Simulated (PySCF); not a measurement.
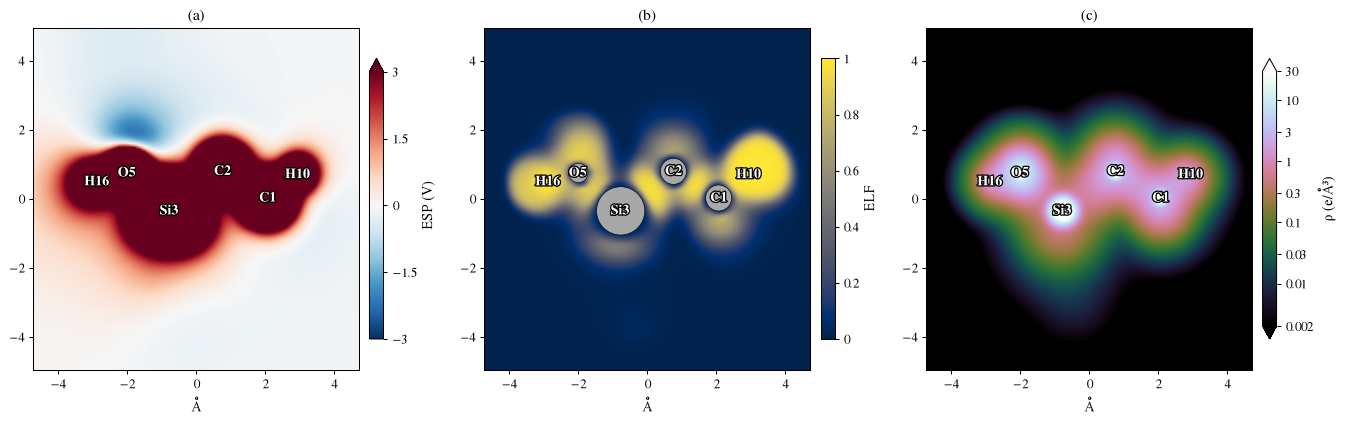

*C$_{3}$H$_{13}$NOSi$_{2}$. (a) electrostatic potential; (b) ELF; (c) total electron density on the plane of atoms C2, Si3 and O5. Grey discs cover the atomic cores in the ELF map.*

Geometry: GFN2-xTB.

The calculation used PySCF 2.14.0, PBE0/pcSseg-1, SCF density, gas phase, non-relativistic.

The calculation's input:

```
{"job": {"kind": "nmr", "xc": "PBE0", "basis": "pcSseg-1"}, "charge": 0, "multiplicity": 1}
C     -1.295244     1.780505     0.111210
C     -1.017198     0.667457     1.113223
Si    -0.118421    -0.822564     0.327010
C     -1.305880    -1.719374    -0.872992
O      0.134323    -1.779932     1.642102
Si     1.857209    -0.295641    -0.746361
N      2.333876     1.277621    -0.215523
H     -1.942483     1.423308    -0.686723
H     -0.367582     2.131005    -0.335314
H     -1.786185     2.625313     0.592544
H     -0.412466     1.063976     1.930062
H     -1.957817     0.343359     1.561719
H     -2.265588    -1.927273    -0.406661
H     -0.890074    -2.669844    -1.199133
H     -1.494455    -1.130309    -1.764595
H      0.396737    -2.691541     1.556016
H      2.912641    -1.320625    -0.550229
H      1.761624    -0.139149    -2.203905
H      3.149136     1.705609    -0.624528
H      2.302698     1.488776     0.769042
```

Run with:

```sh
OMP_NUM_THREADS=1 python probes_run.py task.json out
```

**Read the bonding off the picture.**

The section cuts through C, Si, O and H sites.
C–C (1.52 Å): the density is about 1.6 e/Å³ at the midpoint; the ELF peaks at about 0.95 between the atoms (a covalent bond).
Si–O (1.65 Å): ρ at the midpoint is about 1.1 e/Å³; the ELF peaks at about 0.85 between the atoms (a polar covalent bond).
C–Si (1.91 Å): ρ at the midpoint is about 0.93 e/Å³; the ELF peaks at about 0.95 between the atoms (a shared electron pair).
O–H (0.95 Å): the density is about 3.7 e/Å³ at the midpoint; the ELF climbs to about 1 towards the hydrogen, as it does in any bond to H; a covalent bond by its length.
The ELF also peaks beside O5, away from the bonds: lone-pair regions.
Outside the dense part of the molecule the potential is most negative (−2.1 V) near O5.

The PBE0/pcSseg-1 NMR shielding run behind this (20 atoms in its input) needed 78 s of wall time on one thread of Arm Neoverse N1, with a peak memory of 0.89 GiB. The host was shared with other jobs.
